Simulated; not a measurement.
# ReS (built on the sites of a database entry of MnS): cost and accuracy of phonon frequencies, part 2 of 3

Wanted: the same phonon run on ReS (built on the sites of a database entry of MnS) at several levels of theory.

DFT PBEsol, scalar-relativistic, plane waves, PAW (the session's first sound run).

So far, highest frequency on the path or at a solved wavevector (cm⁻¹): step 5 (phonons at this level, cutoff 420 eV, level PBEsol, PAW) 426.

The structure was built from a prototype and need not be the compound's stable phase.

## Step 6: Relaxation at the next level, cutoff 420 eV, level LDA, PAW

LDA is the simplest rung. It overbinds, so a smaller cell is to be expected. The cell is relaxed at this level first, starting from the base cell; the level goes from PBEsol, PAW to LDA, PAW.

This step: DFT LDA, scalar-relativistic, plane waves, PAW.

Contents of input.yaml:

```yaml
crystal:
  lattice:
    - [0.0, 2.5919131792, 2.5919131792]
    - [2.5919131792, 0.0, 2.5919131792]
    - [2.5919131792, 2.5919131792, 0.0]
  atoms:
    - { symbol: Re, position: [0.0, 0.0, 0.0] }
    - { symbol: S, position: [0.25, 0.25, 0.25] }
kpoints:
  mp_grid: { grid: [16, 16, 16] }
hamiltonian:
  xc: lda
scf:
  occupations: { method: methfessel_paxton, width: 0.2 }
output:
  forces: true
  stress: true
  eigenvalues: true
relax:
  adjacent_minimum: "off"
  f_tol: 0.001
  max_steps: 60
  cell: { stress_tol: 0.01 }
```

Started as:

```console
$ dft run input.yaml --threads 8 --pin off --max-ram 14336MiB --backend cpu --events-out ev --progress --plain --runs-dir out
```

Numbers of over 12 decimals in the logs are rounded to 6 here.

What it wrote:

```text
[...]
Crystal: 2 atoms, lattice volume = 34.825 Å³
Basis set: ecut = 420 eV, 701 PW (Γ)
Bands: 15, of which v1, the nominal top of the filled ones, is band 11 counted from 1 (10 counted from 0)
Symmetry: 24 space group operations
[...]
k-points: 145 of 4096 (time reversal used)
[...]
k-point 144: bands = [... 7 lower, 9.4582, 11.4035, 12.6798, 14.1354, 15.4208, 17.0458, 22.1134, 22.4169]
--- Relaxed structure (4 steps of the walk, 4 accepted, 2 SCFs on fresh bases) ---
[...]
cell:  # Å, volume = 34.2696 Å³
    - [0, 2.578060, 2.578060]
    - [2.578060, 0, 2.578060]
    - [2.578060, 2.578060, 0]
  atoms:
    - { symbol: Re, position: [0, 0, 0] }
    - { symbol: S, position: [0.25, 0.25, 0.25] }
[key lines of the parts left out:]
SCF converged after 7 iterations
Free energy (F): -11476.675713 eV
Fermi energy:    14.174847 eV
P = ⅓ Tr σ = -0.0000 GPa (-0.000 kbar)
```

The job ended after 6.3 s (8 threads of Arm Neoverse V1, shared host; peak memory 0.47 GiB).

The steps of the relaxation:

| step | energy less that of the first step (eV) | largest force component (eV/Å) | pressure (GPa) | volume (Å³) |
| --- | --- | --- | --- | --- |
| 1 | 0.0000 | 0.0000 | -3.16 | 34.83 |
| 2 | -0.0057 | 0.0000 | 0.35 | 34.21 |
| 3 | -0.0058 | 0.0000 | -0.01 | 34.27 |
| 4* | -0.0056 | 0.0000 | -0.01 | 34.27 |
| 5 | -0.0056 | 0.0000 | 0.00 | 34.27 |
| 6* | -0.0056 | 0.0000 | 0.00 | 34.27 |

Relaxation steps marked * repeat the geometry before them on a plane-wave basis chosen anew for their cell, so energy and pressure can jump there.

The run keeps the 24 symmetry operations that it works with, so distortions that break them were not tested.

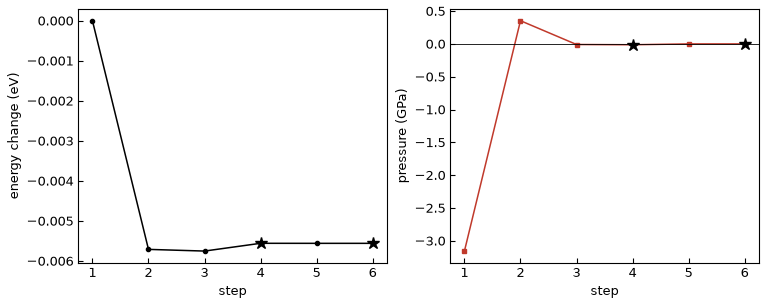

Energy and pressure along the relaxation. Stars mark steps on a basis chosen anew.

| conventional cell, symmetrised | before | after | change |
| --- | --- | --- | --- |
| a (Å) | 5.184 | 5.156 | -0.5 % |
| b (Å) | 5.184 | 5.156 | -0.5 % |
| c (Å) | 5.184 | 5.156 | -0.5 % |
| volume (Å³/atom) | 17.41 | 17.13 | -1.6 % |

Final coordinates:

```
Re S
1.0
     0.00000    2.57806    2.57806
     2.57806    0.00000    2.57806
     2.57806    2.57806    0.00000
Re S
1 1
Direct
  0.00000 0.00000 0.00000
  0.25000 0.25000 0.25000
```

This step gave:

* pressure: -3.85e-5 GPa
* volume per atom: 17.13 Å³

The volume is 17.13 Å³/atom, -1.6 % against the base level.

The cell shrank by 1.6 % in volume.

## Step 7: Phonons at this level, cutoff 420 eV, level LDA, PAW

Phonons at this level's own cell.

Contents of input.yaml:

```yaml
crystal:
  lattice:
    - [0.0, 2.5780599885, 2.5780599885]
    - [2.5780599885, 0.0, 2.5780599885]
    - [2.5780599885, 2.5780599885, 0.0]
  atoms:
    - { symbol: Re, position: [0.0, 0.0, 0.0] }
    - { symbol: S, position: [0.25, 0.25, 0.25] }
kpoints:
  mp_grid: { grid: [16, 16, 16] }
hamiltonian:
  xc: lda
scf:
  occupations: { method: methfessel_paxton, width: 0.2 }
output:
  eigenvalues: true
phonons:
  method: dfpt
  qmesh: [2, 2, 2]
  temperatures: { t_max: 1000, t_step: 50 }
  qpath:
    path:
      - [[0.0, 0.0, 0.0], [-0.5, -0.5, 0.0], [-0.375, -0.375, 0.25]]
      - [[-0.375, 0.0, 0.375], [0.0, 0.0, 0.0], [0.0, 0.0, 0.5], [-0.5, -0.25, 0.25], [-0.5, -0.5, 0.0]]
    npoints: 10
```

What it wrote:

```text
[...]
Crystal: 2 atoms, lattice volume = 34.270 Å³
Basis set: ecut = 420 eV, 645 PW (Γ), exchange–correlation on 50×50×50 points (8 copies of the dense FFT grid, shifted against one another)
Bands: 15, of which v1, the nominal top of the filled ones, is band 11 counted from 1 (10 counted from 0)
Symmetry: 24 space group operations
k-points: 145 of 4096 (time reversal used)
[...]
k-point 144: bands = [... 7 lower, 9.4582, 11.4035, 12.6798, 14.1354, 15.4208, 17.0458, 22.1134, 22.4169]
[...]
ASR residual: 4.092e-5 → 0.000e0 eV/Å²; symmetrization residual: 2.665e-6 eV/Å²
  ASR residual per site (eV/Å²): 4.09e-5 2.73e-5
  Γ frequencies (cm⁻¹): 0.00 0.00 0.00 430.40 430.40 430.40
--- Phonons (arbitrary-q DFPT): 3 irreducible q on the 2×2×2 mesh ---
[...]
interpolated dispersion: 62 rows × 6 modes
[...]
[key lines of the parts left out:]
SCF converged after 9 iterations
Free energy (F): -11476.675713 eV
Fermi energy:    14.174845 eV
```

Wall time 35 s (8 threads); peak memory 1.5 GiB.

Patterns of degenerate modes are one choice out of their space. Modes at Γ, with each element's share of the kinetic energy:

| mode | frequency (cm⁻¹) | symmetry | Re % | S % |
| --- | --- | --- | --- | --- |
| 1 | 0.0 | acoustic | 85 | 15 |
| 2 | 0.0 | acoustic | 85 | 15 |
| 3 | 0.0 | acoustic | 85 | 15 |
| 4 | 430.4 | T2 | 15 | 85 |
| 5 | 430.4 | T2 | 15 | 85 |
| 6 | 430.4 | T2 | 15 | 85 |

The highest optical mode at the zone centre (no LO-TO term) is 430.4 cm⁻¹, +7.3 cm⁻¹ against the base run, at a volume -1.6 % from the base. Acoustic zeros apart, the lowest mode solved is imaginary, 29.6i cm⁻¹, so the energy falls along it.

## Step 8: Relaxation at the next level, cutoff 420 eV, level PBE, PAW

PBE is the common GGA; it tends to give cells a little large. The cell is relaxed at this level first, starting from the base cell; the level goes from PBEsol, PAW to PBE, PAW.

This step: DFT PBE, scalar-relativistic, plane waves, PAW.

Contents of input.yaml:

```yaml
crystal:
  lattice:
    - [0.0, 2.5919131792, 2.5919131792]
    - [2.5919131792, 0.0, 2.5919131792]
    - [2.5919131792, 2.5919131792, 0.0]
  atoms:
    - { symbol: Re, position: [0.0, 0.0, 0.0] }
    - { symbol: S, position: [0.25, 0.25, 0.25] }
kpoints:
  mp_grid: { grid: [16, 16, 16] }
hamiltonian:
  xc: pbe
scf:
  occupations: { method: methfessel_paxton, width: 0.2 }
output:
  forces: true
  stress: true
  eigenvalues: true
relax:
  adjacent_minimum: "off"
  f_tol: 0.001
  max_steps: 60
  cell: { stress_tol: 0.01 }
```

What it wrote:

```text
[...]
Crystal: 2 atoms, lattice volume = 34.825 Å³
Basis set: ecut = 420 eV, 701 PW (Γ), exchange–correlation on 50×50×50 points (8 copies of the dense FFT grid, shifted against one another)
Bands: 15, of which v1, the nominal top of the filled ones, is band 11 counted from 1 (10 counted from 0)
Symmetry: 24 space group operations
[...]
k-points: 145 of 4096 (time reversal used)
[...]
k-point 144: bands = [... 7 lower, 8.9577, 11.1184, 12.2626, 13.5996, 14.8684, 16.3309, 21.3507, 21.5479]
--- Relaxed structure (4 steps of the walk, 4 accepted, 1 SCFs on fresh bases) ---
[...]
cell:  # Å, volume = 35.8995 Å³
    - [0, 2.618299, 2.618299]
    - [2.618299, 0, 2.618299]
    - [2.618299, 2.618299, 0]
  atoms:
    - { symbol: Re, position: [0, 0, 0] }
    - { symbol: S, position: [0.250000, 0.250000, 0.250000] }
[key lines of the parts left out:]
SCF converged after 6 iterations
Free energy (F): -11769.462376 eV
Fermi energy:    13.650538 eV
P = ⅓ Tr σ = 0.0022 GPa (0.022 kbar)
```

The job ended after 5.6 s (8 threads; peak memory 0.48 GiB).

The steps of the relaxation:

| step | energy less that of the first step (eV) | largest force component (eV/Å) | pressure (GPa) | volume (Å³) |
| --- | --- | --- | --- | --- |
| 1 | 0.0000 | 0.0000 | 5.79 | 34.83 |
| 2 | -0.0183 | 0.0000 | -0.35 | 35.97 |
| 3 | -0.0184 | 0.0000 | -0.02 | 35.90 |
| 4 | -0.0184 | 0.0000 | 0.00 | 35.90 |
| 5* | -0.0189 | 0.0000 | 0.00 | 35.90 |

Relaxation steps marked * repeat the geometry before them on a plane-wave basis chosen anew for their cell, so energy and pressure can jump there.

Forces are held to the 24 operations that the run works with; a distortion that breaks them can't arise in this run.

| conventional cell, symmetrised | before | after | change |
| --- | --- | --- | --- |
| a (Å) | 5.184 | 5.237 | +1.0 % |
| b (Å) | 5.184 | 5.237 | +1.0 % |
| c (Å) | 5.184 | 5.237 | +1.0 % |
| volume (Å³/atom) | 17.41 | 17.95 | +3.1 % |

The relaxed structure:

```cif
data_structure
_symmetry_space_group_name_H-M 'P 1'
_symmetry_Int_Tables_number 1
_cell_length_a 3.7028
_cell_length_b 3.7028
_cell_length_c 3.7028
_cell_angle_alpha 60.000
_cell_angle_beta 60.000
_cell_angle_gamma 60.000
_cell_volume 35.90
loop_
_atom_site_label
_atom_site_type_symbol
_atom_site_fract_x
_atom_site_fract_y
_atom_site_fract_z
_atom_site_occupancy
Re1 Re 0.00000 0.00000 0.00000 1
S2 S 0.25000 0.25000 0.25000 1
```

The volume is 17.95 Å³/atom, +3.1 % against the base level.

## Step 9: Phonons at this level, cutoff 420 eV, level PBE, PAW

Phonons at this level's own cell.

Contents of input.yaml:

```yaml
crystal:
  lattice:
    - [0.0, 2.6182994285, 2.6182994285]
    - [2.6182994285, 0.0, 2.6182994285]
    - [2.6182994285, 2.6182994285, 0.0]
  atoms:
    - { symbol: Re, position: [0.0, 0.0, 0.0] }
    - { symbol: S, position: [0.25, 0.25, 0.25] }
kpoints:
  mp_grid: { grid: [16, 16, 16] }
hamiltonian:
  xc: pbe
scf:
  occupations: { method: methfessel_paxton, width: 0.2 }
output:
  eigenvalues: true
phonons:
  method: dfpt
  qmesh: [2, 2, 2]
  temperatures: { t_max: 1000, t_step: 50 }
  qpath:
    path:
      - [[0.0, 0.0, 0.0], [-0.5, -0.5, 0.0], [-0.375, -0.375, 0.25]]
      - [[-0.375, 0.0, 0.375], [0.0, 0.0, 0.0], [0.0, 0.0, 0.5], [-0.5, -0.25, 0.25], [-0.5, -0.5, 0.0]]
    npoints: 10
```

What it wrote:

```text
[...]
Crystal: 2 atoms, lattice volume = 35.899 Å³
Basis set: ecut = 420 eV, 725 PW (Γ), exchange–correlation on 50×50×50 points (8 copies of the dense FFT grid, shifted against one another)
Bands: 15, of which v1, the nominal top of the filled ones, is band 11 counted from 1 (10 counted from 0)
Symmetry: 24 space group operations
k-points: 145 of 4096 (time reversal used)
[...]
k-point 144: bands = [... 7 lower, 8.9577, 11.1184, 12.2626, 13.5996, 14.8684, 16.3309, 21.3507, 21.5479]
[...]
ASR residual: 7.297e-6 → 0.000e0 eV/Å²; symmetrization residual: 2.675e-6 eV/Å²
  ASR residual per site (eV/Å²): 7.30e-6 4.28e-6
  Γ frequencies (cm⁻¹): 0.00 0.00 0.00 405.64 405.64 405.64
--- Phonons (arbitrary-q DFPT): 3 irreducible q on the 2×2×2 mesh ---
[...]
interpolated dispersion: 62 rows × 6 modes
[...]
[key lines of the parts left out:]
SCF converged after 9 iterations
Free energy (F): -11769.462376 eV
Fermi energy:    13.650538 eV
```

It took 38 s on 8 threads; peak memory 1.6 GiB.

The highest optical mode at the zone centre (no LO-TO term) is 405.6 cm⁻¹, -17.5 cm⁻¹ against the base run, at a volume +3.1 % from the base. Acoustic zeros apart, the lowest mode solved is imaginary, 15.0i cm⁻¹, so the energy falls along it.

## Step 10: Relaxation at the next level, cutoff 500 eV, level r2SCAN, PAW

The meta-GGA r2SCAN uses the kinetic energy density and often gives cells nearer experiment than a GGA. The cell is relaxed at this level first, starting from the base cell; the level goes from PBEsol, PAW to r2SCAN, PAW, with a cutoff of 500 eV.

This step: DFT r2SCAN, scalar-relativistic, plane waves, PAW.

Contents of input.yaml:

```yaml
crystal:
  lattice:
    - [0.0, 2.5919131792, 2.5919131792]
    - [2.5919131792, 0.0, 2.5919131792]
    - [2.5919131792, 2.5919131792, 0.0]
  atoms:
    - { symbol: Re, position: [0.0, 0.0, 0.0] }
    - { symbol: S, position: [0.25, 0.25, 0.25] }
kpoints:
  mp_grid: { grid: [16, 16, 16] }
hamiltonian:
  xc: r2scan
scf:
  occupations: { method: methfessel_paxton, width: 0.2 }
output:
  forces: true
  stress: true
  eigenvalues: true
relax:
  adjacent_minimum: "off"
  f_tol: 0.001
  max_steps: 60
  cell: { stress_tol: 0.01 }
```

What it wrote:

```text
[...]
Crystal: 2 atoms, lattice volume = 34.825 Å³
Basis set: ecut = 500 eV, 893 PW (Γ), exchange–correlation on 108×108×108 points (64 copies of the dense FFT grid, shifted against one another)
Bands: 15, of which v1, the nominal top of the filled ones, is band 11 counted from 1 (10 counted from 0)
Symmetry: 24 space group operations
[...]
k-point 144: bands = [... 7 lower, 8.8444, 11.3017, 12.4057, 13.7213, 15.2887, 16.7293, 21.9890, 22.4093]
--- Relaxed structure (3 steps of the walk, 3 accepted, 1 SCFs on fresh bases) ---
[...]
cell:  # Å, volume = 35.3329 Å³
    - [0, 2.604452, 2.604452]
    - [2.604452, 0, 2.604452]
    - [2.604452, 2.604452, 0]
  atoms:
    - { symbol: Re, position: [0, 0, 0] }
    - { symbol: S, position: [0.25, 0.25, 0.25] }
[key lines of the parts left out:]
SCF converged after 7 iterations
Free energy (F): -11786.151605 eV
Fermi energy:    13.825130 eV
P = ⅓ Tr σ = -0.0046 GPa (-0.046 kbar)
```

Elapsed: 9.4 s, on 8 threads; peak memory 0.57 GiB.

Relaxation path:

| step | energy less that of the first step (eV) | largest force component (eV/Å) | pressure (GPa) | volume (Å³) |
| --- | --- | --- | --- | --- |
| 1 | 0.0000 | 0.0000 | 2.81 | 34.83 |
| 2 | -0.0042 | 0.0000 | -0.24 | 35.38 |
| 3 | -0.0043 | 0.0000 | -0.01 | 35.33 |
| 4* | -0.0044 | 0.0000 | 0.00 | 35.33 |

Relaxation steps marked * repeat the geometry before them on a plane-wave basis chosen anew for their cell, so energy and pressure can jump there.

The run keeps the 24 symmetry operations that it works with, so distortions that break them were not tested.

| conventional cell, symmetrised | before | after | change |
| --- | --- | --- | --- |
| a (Å) | 5.184 | 5.209 | +0.5 % |
| b (Å) | 5.184 | 5.209 | +0.5 % |
| c (Å) | 5.184 | 5.209 | +0.5 % |
| volume (Å³/atom) | 17.41 | 17.67 | +1.5 % |

Final coordinates:

```
Re S
1.0
     0.00000    2.60445    2.60445
     2.60445    0.00000    2.60445
     2.60445    2.60445    0.00000
Re S
1 1
Direct
  0.00000 0.00000 0.00000
  0.25000 0.25000 0.25000
```

The volume is 17.67 Å³/atom, +1.5 % against the base level.

The cell grew by 1.5 % in volume.

## Step 11: Phonons at this level, cutoff 500 eV, level r2SCAN, PAW

Phonons at this level's own cell.

Contents of input.yaml:

```yaml
crystal:
  lattice:
    - [0.0, 2.6044524984, 2.6044524984]
    - [2.6044524984, 0.0, 2.6044524984]
    - [2.6044524984, 2.6044524984, 0.0]
  atoms:
    - { symbol: Re, position: [0.0, 0.0, 0.0] }
    - { symbol: S, position: [0.25, 0.25, 0.25] }
kpoints:
  mp_grid: { grid: [16, 16, 16] }
hamiltonian:
  xc: r2scan
scf:
  occupations: { method: methfessel_paxton, width: 0.2 }
output:
  eigenvalues: true
phonons:
  method: dfpt
  qmesh: [2, 2, 2]
  temperatures: { t_max: 1000, t_step: 50 }
  qpath:
    path:
      - [[0.0, 0.0, 0.0], [-0.5, -0.5, 0.0], [-0.375, -0.375, 0.25]]
      - [[-0.375, 0.0, 0.375], [0.0, 0.0, 0.0], [0.0, 0.0, 0.5], [-0.5, -0.25, 0.25], [-0.5, -0.5, 0.0]]
    npoints: 10
```

What it wrote:

```text
[...]
Crystal: 2 atoms, lattice volume = 35.333 Å³
Basis set: ecut = 500 eV, 893 PW (Γ), exchange–correlation on 135×135×135 points (125 copies of the dense FFT grid, shifted against one another)
Bands: 15, of which v1, the nominal top of the filled ones, is band 11 counted from 1 (10 counted from 0)
Symmetry: 24 space group operations
k-points: 621 of 4096 (irreducible under 4 space group operations, time reversal used)
[...]
ASR residual: 1.613e-4 → 0.000e0 eV/Å²; symmetrization residual: 1.833e-6 eV/Å²
  ASR residual per site (eV/Å²): 3.54e-5 1.61e-4
  Γ frequencies (cm⁻¹): 0.00 0.00 0.00 418.91 418.91 418.91
--- Phonons (arbitrary-q DFPT): 3 irreducible q on the 2×2×2 mesh ---
[...]
interpolated dispersion: 62 rows × 6 modes
[...]
[key lines of the parts left out:]
SCF converged after 10 iterations
Free energy (F): -11786.151606 eV
Fermi energy:    13.825130 eV
```

The job ended after 4.1 min (8 threads; peak memory 2.2 GiB).

The highest optical mode at the zone centre (no LO-TO term) is 418.9 cm⁻¹, -4.2 cm⁻¹ against the base run, at a volume +1.5 % from the base. Acoustic zeros apart, the lowest mode solved is real, 22.0 cm⁻¹.

## Step 12: Relaxation at the next level, cutoff 979.61 eV, level BLYP, NC

BLYP is a GGA built for molecules and tends to give solids large cells. Norm-conserving potentials are used, which need a higher cutoff. The cell is relaxed at this level first, starting from the base cell; the level goes from PBEsol, PAW to BLYP, NC, with a cutoff of 980 eV. More than one thing changes, so a shift can't be laid on one alone.

This step: DFT BLYP, scalar-relativistic, plane waves, norm-conserving pseudopotentials.

Contents of input.yaml:

```yaml
crystal:
  lattice:
    - [0.0, 2.5919131792, 2.5919131792]
    - [2.5919131792, 0.0, 2.5919131792]
    - [2.5919131792, 2.5919131792, 0.0]
  atoms:
    - { symbol: Re, position: [0.0, 0.0, 0.0] }
    - { symbol: S, position: [0.25, 0.25, 0.25] }
kpoints:
  mp_grid: { grid: [16, 16, 16] }
hamiltonian:
  xc: blyp
  pseudopotentials: { kind: nc }
scf:
  occupations: { method: methfessel_paxton, width: 0.2 }
output:
  forces: true
  stress: true
  eigenvalues: true
relax:
  adjacent_minimum: "off"
  f_tol: 0.001
  max_steps: 60
  cell: { stress_tol: 0.01 }
```

What it wrote:

```text
[...]
Crystal: 2 atoms, lattice volume = 34.825 Å³
Basis set: ecut = 979.609905 eV, 2421 PW (Γ), exchange–correlation on 80×80×80 points (8 copies of the dense FFT grid, shifted against one another)
Bands: 15, of which v1, the nominal top of the filled ones, is band 11 counted from 1 (10 counted from 0)
Symmetry: 24 space group operations
[...]
k-point 144: bands = [... 7 lower, 8.7742, 11.1212, 12.0623, 13.2700, 14.4557, 15.7832, 20.7733, 20.9669]
--- Relaxed structure (4 steps of the walk, 4 accepted, 1 SCFs on fresh bases) ---
[...]
cell:  # Å, volume = 37.8089 Å³
    - [0, 2.663921, 2.663921]
    - [2.663921, 0, 2.663921]
    - [2.663921, 2.663921, 0]
  atoms:
    - { symbol: Re, position: [0, 0, 0] }
    - { symbol: S, position: [0.250000, 0.250000, 0.250000] }
[key lines of the parts left out:]
SCF converged after 6 iterations
Free energy (F): -2651.411399 eV
Fermi energy:    13.349656 eV
P = ⅓ Tr σ = -0.0089 GPa (-0.089 kbar)
```

The job ended after 19 s (8 threads; peak memory 0.66 GiB).

The steps of the relaxation:

| step | energy less that of the first step (eV) | largest force component (eV/Å) | pressure (GPa) | volume (Å³) |
| --- | --- | --- | --- | --- |
| 1 | 0.0000 | 0.0000 | 15.01 | 34.83 |
| 2 | -0.1288 | 0.0000 | -0.15 | 37.85 |
| 3 | -0.1288 | 0.0000 | -0.02 | 37.81 |
| 4 | -0.1288 | 0.0000 | 0.00 | 37.81 |
| 5* | -0.1292 | 0.0000 | -0.01 | 37.81 |

Relaxation steps marked * repeat the geometry before them on a plane-wave basis chosen anew for their cell, so energy and pressure can jump there.

Forces are held to the 24 operations that the run works with; a distortion that breaks them can't arise in this run.

| conventional cell, symmetrised | before | after | change |
| --- | --- | --- | --- |
| a (Å) | 5.184 | 5.328 | +2.8 % |
| b (Å) | 5.184 | 5.328 | +2.8 % |
| c (Å) | 5.184 | 5.328 | +2.8 % |
| volume (Å³/atom) | 17.41 | 18.90 | +8.6 % |

The relaxed structure:

```
Re S
1.0
     0.00000    2.66392    2.66392
     2.66392    0.00000    2.66392
     2.66392    2.66392    0.00000
Re S
1 1
Direct
  0.00000 0.00000 0.00000
  0.25000 0.25000 0.25000
```

The volume is 18.90 Å³/atom, +8.6 % against the base level.

(Continued in part 3 of 3.)

[Logs are printed without paths, hosts, clocks, repeated set-up lines and the standing remarks that a program may print on its own settings, such as how far it seeks lower states.]

[Hosts, paths, dates, database ids (printed as entryN), source tags and the programs' standing remarks are cut or masked in the printed files.]
